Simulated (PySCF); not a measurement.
C₃H₈N₂OSi₂

The calculation's input:

```
{"job": {"kind": "uv", "xc": "B3LYP", "basis": "def2-SVPD", "nstates": 8, "ntriplets": 3}, "charge": 0, "multiplicity": 1}
C      2.230397    -0.534220    -0.595037
N      1.011776    -0.629755    -0.331851
C      0.546914    -1.227819     0.879981
O     -0.564458    -0.559469     1.348524
Si    -1.294028     0.673884     0.549178
Si    -1.686373     0.231772    -1.680247
C     -0.171339     2.178624     0.669290
N      0.548480     3.070728     0.697931
H      3.030695    -0.899051     0.054442
H      2.515483    -0.069264    -1.526555
H      1.315720    -1.244323     1.672679
H      0.261463    -2.266881     0.649599
H     -2.347824     0.903426     1.537056
H     -1.645346    -1.205042    -1.978321
H     -3.028175     0.699343    -2.058053
H     -0.730986     0.886991    -2.577410
```

Run with:

```sh
OMP_NUM_THREADS=1 python probes_run.py task.json out
```

Geometry: GFN2-xTB.

Theory: B3LYP/def2-SVPD, SCF density, gas phase in PySCF 2.14.0.

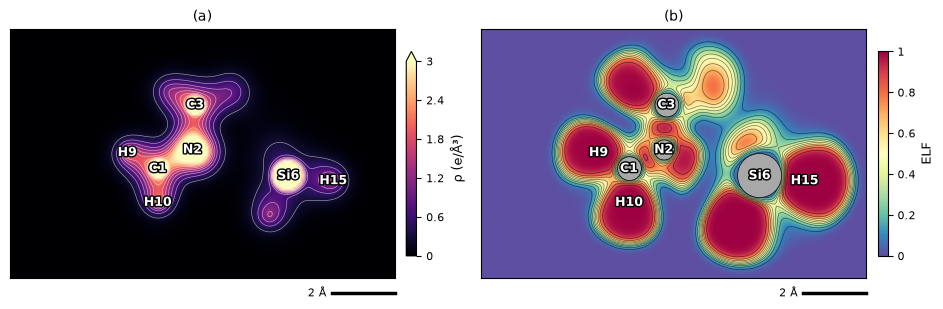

Figure 1. (a) electron density; (b) electron localisation function on the plane of atoms H9, C1 and H10. Grey discs cover the atomic cores in the ELF map.

Question: Read the bonding off the picture.

Answer:
- The section cuts through C, N, Si and H sites.
- C–H (1.08 Å): ρ is about 2.1 e/Å³ halfway; the ELF climbs to about 1 towards the hydrogen, as it does in any bond to H; an ordinary covalent bond to hydrogen.
- C–N (1.25 Å): ρ is about 2.9 e/Å³ halfway; the ELF peaks at about 0.90 between the atoms (a short, multiple covalent bond).
- The ELF also peaks beside O4, away from the bonds: lone-pair regions.

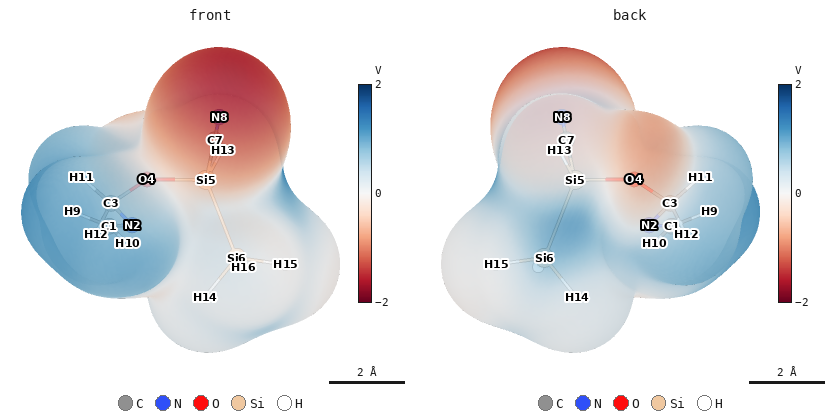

Figure 2. The electrostatic potential painted on the density surface at 0.001 e/bohr³, seen from the front and from behind; the colour scale runs from red (negative) to blue (positive).

Question: Where is the surface potential most negative and most positive?

Answer: The most negative region (about −1.6 V) lies over N8, the most positive (about +1.1 V) over the C, H and Si atoms. N8 is a likely acceptor of a hydrogen bond.

Question: What dipole moment does the calculation give?

Answer: Its dipole moment is 4.14 D.

Cost: the TDDFT B3LYP/def2-SVPD run behind this (16 atoms in its input) needed 67 s of wall time on one thread of Arm Neoverse V1, with a peak memory of 0.97 GiB. The host was shared with other jobs.
